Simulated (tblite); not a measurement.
**Run report: C6H11NO2Si, geometry relaxation (part 1 of 2)**

System: C6H11NO2Si.
Method: GFN2-xTB geometry optimisation, gas phase (tblite 0.8.0).

It belongs to a series of runs on one base structure; here: H on C replaced by CH=NMe.

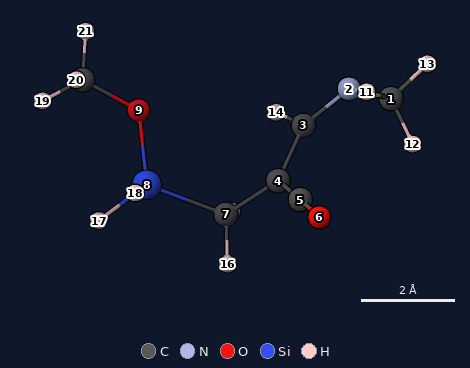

The input geometry (ball-and-stick view, seen at a tilt; atoms are numbered from 1 in the order of the input).

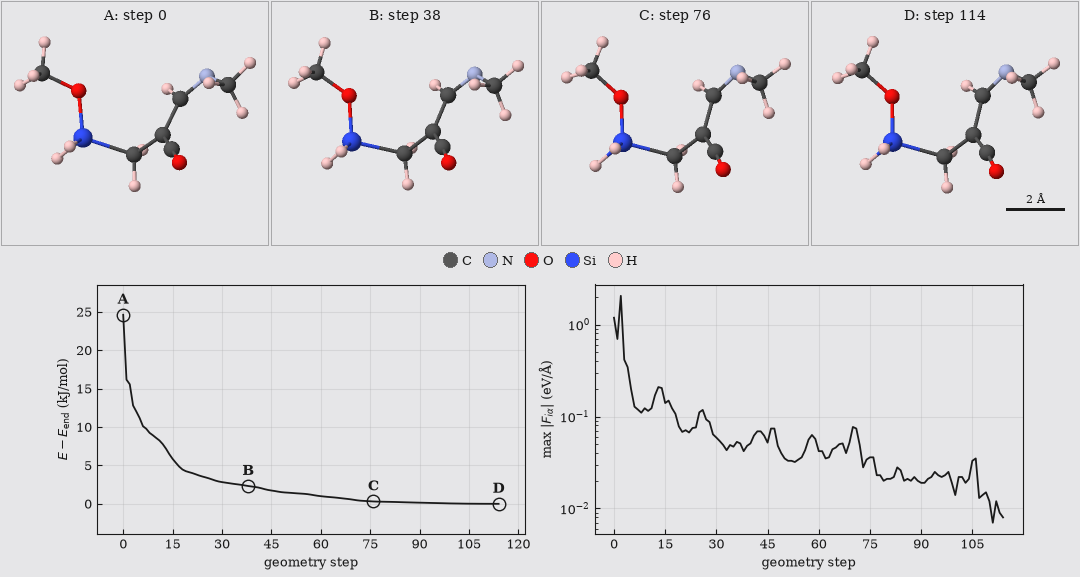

Frames of the relaxation (ball-and-stick view, seen at a tilt) above the curves, on which the letters mark them (steps are counted from 0).

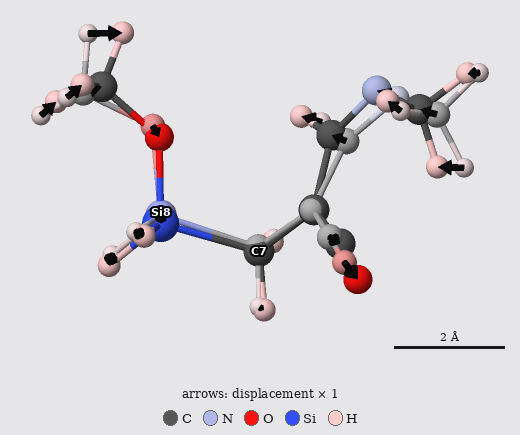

Start (faint) and end (solid) with the displacements as black arrows, at true length (ball-and-stick view, seen at a tilt). The two geometries are laid on each other by the best rigid fit. H21 moves most after the best rigid fit: 0.64 Å. By element the largest moves are H 0.64 Å, O 0.51 Å, N 0.41 Å, C 0.36 Å, Si 0.21 Å. Among the contacts that change: Si8–O9 1.660 → 1.617 Å, C1–N2 1.466 → 1.425 Å, O9–C10 1.429 → 1.396 Å, C3–H14 1.114 → 1.082 Å. Among the angles that change: Si8–O9–C10 118.3° → 129.0°, C7–Si8–O9 111.6° → 103.0°, C4–C5–O6 178.8° → 173.0°. The energy falls by 24.6 kJ/mol in 114 geometry steps. Largest force component: 1.2 eV/Å at the start, 0.008 eV/Å at the end. (Atoms are counted from 1 in the order of the input.)

The input and output of the run follow.

**The input**
```
{"job": {"kind": "relax", "xc": "GFN2-xTB", "basis": "xTB"}, "charge": 0, "multiplicity": 1}
C      3.292500     1.404000    -0.223900
N      2.136400     1.374400    -1.125500
C      1.243000     0.465500    -1.025600
C      1.025300    -0.687900    -0.128700
C      1.799500    -0.896200     0.911400
O      2.476900    -1.103700     1.836300
C     -0.121200    -1.613200    -0.461600
Si    -1.755100    -1.111200     0.311200
O     -2.220400     0.405900    -0.176100
C     -3.400600     0.970200     0.400000
H      2.979700     1.610900     0.806900
H      3.868600     0.482500    -0.274000
H      3.940300     2.224600    -0.520900
H      0.437800     0.566700    -1.788200
H     -0.246900    -1.664000    -1.544400
H      0.114500    -2.635300    -0.119500
H     -2.814200    -2.075800    -0.087300
H     -1.651000    -1.133600     1.784300
H     -4.281400     0.369400     0.171800
H     -3.284500     1.092900     1.485900
H     -3.548000     1.970800    -0.035900
```

The first line tells a small driver script what to run in tblite; the rest is the geometry in Å.

Launch command:
```bash
OMP_NUM_THREADS=1 python <driver script> task.json out
```

**Output**
```
step      E/eV     max force
  0    -849.61691    1.518
  1    -849.70452    0.945
  2    -849.71080    2.497
  3    -849.73940    0.502
  4    -849.74768    0.440
  5    -849.75638    0.208
  6    -849.76732    0.163
  7    -849.77080    0.150
  8    -849.77630    0.133
  9    -849.77955    0.149
 10    -849.78315    0.144
 11    -849.78660    0.125
 12    -849.79146    0.173
 13    -849.79774    0.231
 14    -849.80506    0.227
 15    -849.81144    0.153
 16    -849.81681    0.166
 17    -849.82189    0.183
 18    -849.82579    0.147
 19    -849.82805    0.093
 20    -849.82939    0.077
 21    -849.83066    0.080
 22    -849.83222    0.086
 23    -849.83385    0.110
 24    -849.83522    0.098
 25    -849.83642    0.123
 26    -849.83772    0.129
 27    -849.83923    0.106
 28    -849.84077    0.099
 29    -849.84199    0.069
 30    -849.84282    0.065
 31    -849.84349    0.060
 32    -849.84416    0.052
 33    -849.84483    0.054
 34    -849.84545    0.058
 35    -849.84601    0.057
 36    -849.84662    0.060
 37    -849.84736    0.055
 38    -849.84811    0.056
 39    -849.84874    0.060
 40    -849.84933    0.060
 41    -849.85010    0.084
 42    -849.85117    0.089
 43    -849.85240    0.072
 44    -849.85342    0.067
 45    -849.85416    0.061
 46    -849.85484    0.084
 47    -849.85564    0.085
 48    -849.85634    0.056
 49    -849.85678    0.048
 50    -849.85707    0.037
 51    -849.85737    0.038
 52    -849.85772    0.044
 53    -849.85805    0.040
 54    -849.85833    0.043
 55    -849.85863    0.039
 56    -849.85909    0.053
 57    -849.85975    0.081
 58    -849.86053    0.084
 59    -849.86124    0.062
 60    -849.86181    0.048
 61    -849.86229    0.048
 62    -849.86272    0.055
 63    -849.86310    0.047
 64    -849.86348    0.058
 65    -849.86393    0.067
 66    -849.86445    0.056
 67    -849.86497    0.060
 68    -849.86546    0.046
 69    -849.86600    0.058
 70    -849.86667    0.081
 71    -849.86737    0.078
 72    -849.86787    0.053
 73    -849.86817    0.038
 74    -849.86842    0.035
 75    -849.86869    0.044
 76    -849.86896    0.039
 77    -849.86911    0.024
 78    -849.86921    0.023
 79    -849.86930    0.023
 80    -849.86940    0.027
 81    -849.86948    0.025
 82    -849.86958    0.027
 83    -849.86969    0.030
 84    -849.86984    0.030
 85    -849.86998    0.023
 86    -849.87011    0.027
 87    -849.87023    0.025
 88    -849.87035    0.028
 89    -849.87047    0.028
 90    -849.87057    0.022
 91    -849.87067    0.021
 92    -849.87078    0.024
 93    -849.87089    0.023
 94    -849.87100    0.026
 95    -849.87110    0.024
 96    -849.87121    0.029
 97    -849.87131    0.029
 98    -849.87143    0.032
 99    -849.87155    0.022
100    -849.87163    0.017
101    -849.87170    0.023
102    -849.87176    0.024
103    -849.87184    0.022
104    -849.87191    0.022
105    -849.87196    0.041
106    -849.87198    0.053
107    -849.87201    0.017
108    -849.87205    0.018
109    -849.87207    0.022
110    -849.87209    0.013
111    -849.87210    0.010
112    -849.87212    0.014
113    -849.87213    0.010
114    -849.87214    0.009
```

**Trajectory as extended XYZ (Å, eV, eV/Å), 23 of the 115 frames kept, from step=0 to step=114**
```
21
Properties=species:S:1:pos:R:3:forces:R:3 step=0 energy=-849.61691
C     3.2925    1.4040   -0.2239   -0.7960   0.2890  -0.3560
N     2.1364    1.3744   -1.1255    0.0110  -1.1860   0.9480
C     1.2430    0.4655   -1.0256   -0.0680   0.8000  -0.6330
C     1.0253   -0.6879   -0.1287    0.6900   0.5220  -0.0170
C     1.7995   -0.8962    0.9114   -0.3520   0.0420  -0.5510
O     2.4769   -1.1037    1.8363    0.0090  -0.0200   0.0940
C    -0.1212   -1.6132   -0.4616    0.3540  -0.3140  -0.1620
Si   -1.7551   -1.1112    0.3112   -1.0170   0.6320   0.2520
O    -2.2204    0.4059   -0.1761   -0.4410  -0.6630   0.7340
C    -3.4006    0.9702    0.4000    0.5780   0.4450  -0.3540
H     2.9797    1.6109    0.8069   -0.0300  -0.2570  -0.0900
H     3.8686    0.4825   -0.2740   -0.0890  -0.1870   0.0980
H     3.9403    2.2246   -0.5209   -0.0270   0.0840  -0.2180
H     0.4378    0.5667   -1.7882    0.5310  -0.1590   0.5950
H    -0.2469   -1.6640   -1.5444    0.2130   0.0080   0.0260
H     0.1145   -2.6353   -0.1195   -0.1040   0.4210  -0.1140
H    -2.8142   -2.0758   -0.0873    0.2550   0.1550   0.0480
H    -1.6510   -1.1336    1.7843    0.0470   0.0040  -0.1540
H    -4.2814    0.3694    0.1718    0.1300  -0.1000   0.1110
H    -3.2845    1.0929    1.4859   -0.0620  -0.2050  -0.2870
H    -3.5480    1.9708   -0.0359    0.1690  -0.3110   0.0320
21
Properties=species:S:1:pos:R:3:forces:R:3 step=5 energy=-849.75638
C     3.2769    1.4053   -0.2277   -0.1130  -0.0190  -0.0240
N     2.1425    1.3484   -1.1016    0.1530   0.1400   0.0170
C     1.2395    0.4764   -1.0298   -0.1560  -0.0500  -0.0950
C     1.0420   -0.6721   -0.1415   -0.0740   0.0350  -0.0990
C     1.7989   -0.8926    0.8958    0.1320  -0.0210   0.0970
O     2.4658   -1.1053    1.8309   -0.0870  -0.0260  -0.0570
C    -0.1164   -1.5984   -0.4634    0.0010   0.0350  -0.0390
Si   -1.7795   -1.1047    0.3247    0.0250  -0.0140   0.0440
O    -2.2384    0.3834   -0.1458    0.0510  -0.0850   0.0470
C    -3.3892    0.9794    0.3911    0.0410   0.0430  -0.0200
H     2.9748    1.5926    0.8056   -0.0450  -0.0870   0.0610
H     3.8550    0.4786   -0.2639   -0.0210  -0.1080   0.0700
H     3.9257    2.2252   -0.5398   -0.1060  -0.0060  -0.1060
H     0.4508    0.5631   -1.7730    0.0370   0.0080   0.0510
H    -0.2289   -1.6624   -1.5458    0.1070   0.0630  -0.0030
H     0.1106   -2.6129   -0.1214   -0.0310   0.1990   0.0220
H    -2.8036   -2.0715   -0.0859    0.0080  -0.0650  -0.0100
H    -1.6478   -1.1340    1.7819    0.0340  -0.0290   0.0950
H    -4.2675    0.3696    0.1805   -0.0580  -0.0300   0.0020
H    -3.2890    1.0827    1.4716   -0.0390   0.0140   0.0540
H    -3.5312    1.9662   -0.0460    0.1400   0.0030  -0.1070
21
Properties=species:S:1:pos:R:3:forces:R:3 step=10 energy=-849.78315
C     3.2608    1.3913   -0.2235    0.0030   0.0030   0.0040
N     2.1387    1.3584   -1.1064    0.0230  -0.0040  -0.0190
C     1.2336    0.4870   -1.0447   -0.0930  -0.0110   0.0440
C     1.0442   -0.6496   -0.1471   -0.0360   0.0020  -0.0150
C     1.8071   -0.8891    0.8839    0.0170   0.0440   0.0410
O     2.4510   -1.1223    1.8304   -0.0540  -0.0360  -0.0770
C    -0.1149   -1.5714   -0.4721    0.0100   0.0180   0.0710
Si   -1.7762   -1.1187    0.3455    0.0320  -0.0400   0.0150
O    -2.2299    0.3660   -0.1255   -0.0310  -0.0540   0.0890
C    -3.3810    0.9794    0.3886   -0.0060   0.0280  -0.0060
H     2.9596    1.5670    0.8157   -0.0360   0.0190  -0.0630
H     3.8367    0.4563   -0.2439   -0.0860   0.0340  -0.0480
H     3.8934    2.2137   -0.5602    0.0700  -0.0520   0.1150
H     0.4426    0.5731   -1.7790   -0.0300   0.0330  -0.0460
H    -0.1998   -1.6396   -1.5569   -0.0280   0.0160   0.0590
H     0.1077   -2.5729   -0.1072    0.0580  -0.0360  -0.0410
H    -2.7929   -2.0933   -0.0841    0.0760  -0.0050   0.0590
H    -1.6343   -1.1485    1.8090    0.0150  -0.0530  -0.0600
H    -4.2707    0.3768    0.1785    0.0850   0.0710  -0.0320
H    -3.3025    1.0948    1.4740    0.0030   0.0410  -0.0940
H    -3.4820    1.9587   -0.0786    0.0090  -0.0210   0.0070
21
Properties=species:S:1:pos:R:3:forces:R:3 step=16 energy=-849.81681
C     3.2167    1.3694   -0.2255    0.0350   0.0030   0.0330
N     2.1180    1.3786   -1.1383    0.0050   0.0980   0.0380
C     1.1868    0.5299   -1.0641    0.1420   0.0470  -0.0230
C     1.0276   -0.5888   -0.1480    0.0150   0.0770  -0.0150
C     1.8037   -0.8510    0.8682   -0.0290  -0.0370  -0.0210
O     2.4155   -1.1837    1.8054    0.0290   0.0540   0.0080
C    -0.1011   -1.5477   -0.4523    0.0320  -0.0320  -0.0190
Si   -1.7515   -1.1644    0.3939   -0.0990   0.0430   0.0540
O    -2.2081    0.3173   -0.0565    0.0220   0.1060  -0.0690
C    -3.3533    0.9946    0.3723   -0.0050   0.0300  -0.0220
H     2.8928    1.5456    0.8064   -0.0700  -0.0440  -0.0100
H     3.7563    0.4144   -0.2493   -0.0620  -0.0300   0.0050
H     3.9071    2.1651   -0.5058   -0.0290  -0.0010  -0.0470
H     0.4073    0.6158   -1.8140    0.0070  -0.0170   0.0940
H    -0.1905   -1.5881   -1.5339   -0.1160  -0.0820  -0.0860
H     0.1577   -2.5470   -0.1117    0.1130  -0.0880  -0.0340
H    -2.7316   -2.1600   -0.0395   -0.0680  -0.0900  -0.0040
H    -1.5936   -1.2246    1.8433    0.0270  -0.0470   0.1490
H    -4.2546    0.4243    0.1364    0.0240  -0.0070  -0.0010
H    -3.3232    1.1630    1.4513    0.0100  -0.0070  -0.0220
H    -3.3908    1.9541   -0.1419    0.0170   0.0240  -0.0110
21
Properties=species:S:1:pos:R:3:forces:R:3 step=21 energy=-849.83066
C     3.2048    1.3648   -0.2213   -0.0370   0.0070  -0.0090
N     2.1144    1.4046   -1.1422   -0.0380  -0.0230   0.0100
C     1.1868    0.5513   -1.0714   -0.0460  -0.0130   0.0140
C     1.0232   -0.5654   -0.1543    0.0110  -0.0710  -0.0360
C     1.7999   -0.8426    0.8590    0.0130   0.0010  -0.0270
O     2.4062   -1.1908    1.7944   -0.0020   0.0620  -0.0120
C    -0.0968   -1.5467   -0.4490   -0.0210  -0.0080  -0.0220
Si   -1.7517   -1.1775    0.4206    0.0630  -0.0360  -0.0030
O    -2.1950    0.3100   -0.0408    0.0270  -0.0600   0.0140
C    -3.3403    1.0063    0.3602    0.0460  -0.0160  -0.0180
H     2.8564    1.5307    0.8029    0.0190   0.0090   0.0520
H     3.7138    0.3941   -0.2508    0.0060  -0.0220   0.0190
H     3.9115    2.1478   -0.4909    0.0130   0.0110   0.0110
H     0.3969    0.6312   -1.8086    0.0030   0.0380   0.0100
H    -0.2147   -1.5888   -1.5318   -0.0430  -0.0150   0.0270
H     0.1999   -2.5464   -0.1264   -0.0090   0.0600  -0.0230
H    -2.7202   -2.1935   -0.0183   -0.0050   0.0530   0.0430
H    -1.5767   -1.2603    1.8754   -0.0200   0.0110  -0.0230
H    -4.2418    0.4411    0.1191   -0.0190  -0.0150  -0.0280
H    -3.3267    1.1866    1.4362    0.0200   0.0100   0.0240
H    -3.3588    1.9600   -0.1654    0.0180   0.0180  -0.0210
21
Properties=species:S:1:pos:R:3:forces:R:3 step=26 energy=-849.83772
C     3.1901    1.3608   -0.2135    0.0230  -0.0130   0.0390
N     2.0995    1.4165   -1.1325    0.0140   0.0260   0.0370
C     1.1748    0.5592   -1.0730   -0.0020   0.0120  -0.0160
C     1.0253   -0.5725   -0.1754   -0.0230   0.0210  -0.0030
C     1.8022   -0.8386    0.8413    0.0110   0.0280   0.0060
O     2.4053   -1.1657    1.7864    0.0030   0.0150  -0.0310
C    -0.0982   -1.5491   -0.4570   -0.0010  -0.0280   0.0140
Si   -1.7373   -1.1931    0.4396   -0.0460   0.0300   0.0140
O    -2.1787    0.2916   -0.0285   -0.0080   0.0410   0.0000
C    -3.3208    1.0062    0.3492   -0.0120   0.0100   0.0070
H     2.8455    1.5255    0.8143    0.0200   0.0250  -0.0140
H     3.6863    0.3812   -0.2428   -0.0060   0.0250   0.0000
H     3.9104    2.1356   -0.4775   -0.0350  -0.0260   0.0110
H     0.3834    0.6561   -1.8036   -0.0510   0.0000  -0.0220
H    -0.2519   -1.5962   -1.5335    0.0310   0.0280  -0.0320
H     0.2224   -2.5390   -0.1414   -0.0520  -0.1180  -0.0020
H    -2.7205   -2.1953    0.0124   -0.0190  -0.0150   0.0120
H    -1.5727   -1.2773    1.8928    0.0250   0.0140   0.0190
H    -4.2294    0.4509    0.0989    0.0630   0.0060   0.0150
H    -3.3187    1.2022    1.4249    0.0110  -0.0330  -0.0420
H    -3.3259    1.9580   -0.1846    0.0540  -0.0490  -0.0110
21
Properties=species:S:1:pos:R:3:forces:R:3 step=31 energy=-849.84349
C     3.1759    1.3548   -0.1999   -0.0260   0.0210  -0.0170
N     2.0831    1.4307   -1.1162   -0.0340  -0.0130  -0.0050
C     1.1585    0.5703   -1.0784   -0.0080  -0.0060   0.0300
C     1.0183   -0.5741   -0.1929   -0.0200   0.0000   0.0290
C     1.8028   -0.8241    0.8226   -0.0450  -0.0190  -0.0050
O     2.4063   -1.1416    1.7704    0.0290  -0.0160   0.0100
C    -0.1018   -1.5615   -0.4607   -0.0090   0.0060  -0.0100
Si   -1.7316   -1.2032    0.4589    0.0130  -0.0260  -0.0060
O    -2.1600    0.2814   -0.0169    0.0540  -0.0160  -0.0210
C    -3.2993    1.0074    0.3386    0.0380  -0.0140  -0.0130
H     2.8406    1.5290    0.8279   -0.0140  -0.0020   0.0150
H     3.6622    0.3713   -0.2344   -0.0170  -0.0030   0.0070
H     3.9032    2.1205   -0.4636    0.0150   0.0220  -0.0240
H     0.3607    0.6798   -1.8039    0.0310  -0.0050   0.0250
H    -0.2688   -1.5916   -1.5372    0.0150  -0.0140   0.0090
H     0.2192   -2.5591   -0.1586   -0.0260   0.0270  -0.0320
H    -2.7253   -2.2011    0.0448   -0.0140  -0.0100   0.0090
H    -1.5591   -1.2864    1.9121    0.0310   0.0220  -0.0040
H    -4.2066    0.4572    0.0827   -0.0070  -0.0120  -0.0170
H    -3.3091    1.2092    1.4109    0.0060   0.0210   0.0180
H    -3.2781    1.9481   -0.2100   -0.0120   0.0350   0.0030
21
Properties=species:S:1:pos:R:3:forces:R:3 step=36 energy=-849.84662
C     3.1674    1.3609   -0.1947    0.0050  -0.0040   0.0060
N     2.0683    1.4347   -1.1032    0.0140   0.0100   0.0050
C     1.1484    0.5705   -1.0675   -0.0200  -0.0010   0.0110
C     1.0067   -0.5814   -0.1908    0.0020  -0.0220   0.0100
C     1.7937   -0.8285    0.8224    0.0370  -0.0210   0.0420
O     2.4175   -1.1298    1.7627   -0.0250  -0.0340   0.0000
C    -0.1095   -1.5696   -0.4681   -0.0100  -0.0100  -0.0140
Si   -1.7300   -1.2104    0.4628   -0.0010   0.0240  -0.0140
O    -2.1383    0.2781   -0.0221   -0.0530   0.0130   0.0210
C    -3.2794    1.0053    0.3304   -0.0080   0.0230   0.0010
H     2.8401    1.5355    0.8362   -0.0030   0.0290  -0.0130
H     3.6475    0.3739   -0.2282   -0.0030   0.0080  -0.0040
H     3.8990    2.1214   -0.4677   -0.0360  -0.0030  -0.0020
H     0.3556    0.6855   -1.7952   -0.0390  -0.0240   0.0030
H    -0.2745   -1.5963   -1.5438   -0.0110   0.0270  -0.0290
H     0.2053   -2.5711   -0.1778    0.0370   0.0050   0.0160
H    -2.7383   -2.2014    0.0641    0.0070   0.0090   0.0200
H    -1.5416   -1.2755    1.9160    0.0180   0.0030  -0.0240
H    -4.1877    0.4545    0.0720    0.0410   0.0090  -0.0050
H    -3.2964    1.2111    1.4037    0.0290  -0.0190  -0.0290
H    -3.2625    1.9497   -0.2148    0.0190  -0.0230  -0.0020
21
Properties=species:S:1:pos:R:3:forces:R:3 step=41 energy=-849.85010
C     3.1457    1.3625   -0.1886   -0.0140   0.0090   0.0010
N     2.0440    1.4429   -1.0928   -0.0360  -0.0170   0.0140
C     1.1245    0.5775   -1.0543    0.0200  -0.0170  -0.0140
C     0.9947   -0.5821   -0.1844    0.0320   0.0170  -0.0240
C     1.7878   -0.8361    0.8236   -0.0150  -0.0140  -0.0370
O     2.4162   -1.1472    1.7576   -0.0230  -0.0240   0.0130
C    -0.1145   -1.5739   -0.4792    0.0470   0.0080   0.0190
Si   -1.7222   -1.2203    0.4720    0.0090  -0.0060   0.0080
O    -2.1200    0.2684   -0.0129    0.0580  -0.0010  -0.0610
C    -3.2530    1.0118    0.3175   -0.0020  -0.0150  -0.0050
H     2.8232    1.5490    0.8414    0.0020   0.0080  -0.0010
H     3.6140    0.3696   -0.2209    0.0050   0.0190   0.0140
H     3.8816    2.1149   -0.4683    0.0000   0.0100  -0.0120
H     0.3306    0.6884   -1.7827   -0.0210  -0.0130   0.0440
H    -0.2819   -1.5817   -1.5560    0.0030  -0.0060   0.0300
H     0.2139   -2.5726   -0.1968   -0.0020  -0.0320  -0.0280
H    -2.7392   -2.2126    0.1027   -0.0020   0.0130   0.0030
H    -1.5039   -1.2767    1.9199    0.0090  -0.0020   0.0070
H    -4.1568    0.4633    0.0485   -0.0620   0.0190   0.0100
H    -3.2762    1.2233    1.3874   -0.0160   0.0160   0.0290
H    -3.2172    1.9485   -0.2372    0.0060   0.0280  -0.0100
```

Run time: the GFN2-xTB geometry optimisation behind this (21 atoms in its input) took 1.8 s of wall time on one thread of Arm Neoverse N1, with a peak memory of 0.18 GiB. The host was shared with other jobs.
